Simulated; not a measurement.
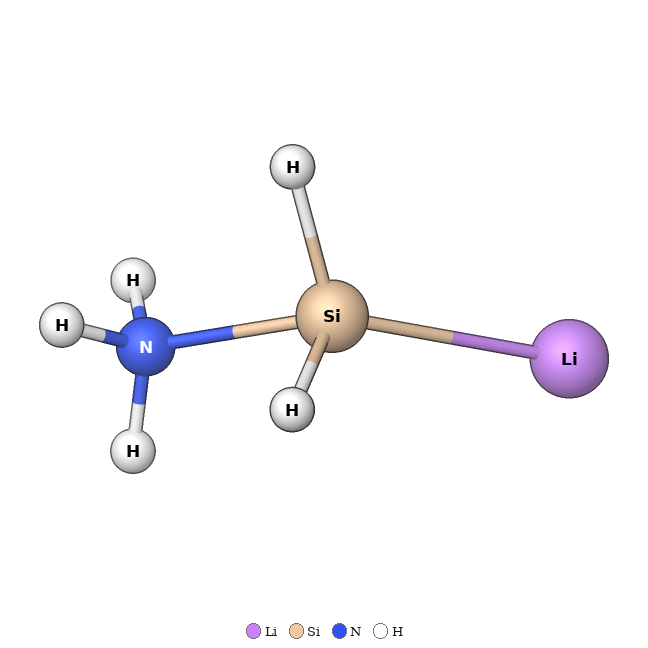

The species has charge +1 and is a spin singlet. The computed structure is the end point of a PBE0-D4/def2-TZVP optimisation. No frequency run is at hand to confirm it as a minimum.

Description:

It has 8 atoms: 5 hydrogen, 1 lithium, 1 nitrogen and 1 silicon (H5LiNSi(+)). Its SMILES string is `[Li][SiH2][NH3+]`. Among its groups: Si–H bond, Si–N bond. The point group is Cs. Coordination, clear cases only: 1 N tetrahedral.

Run time: the PBE0-D4/def2-TZVP relaxation behind this (8 atoms in its input) took 12 s of wall time on 2 threads of Arm Neoverse V1. The host was shared with other jobs. The program was a development build.
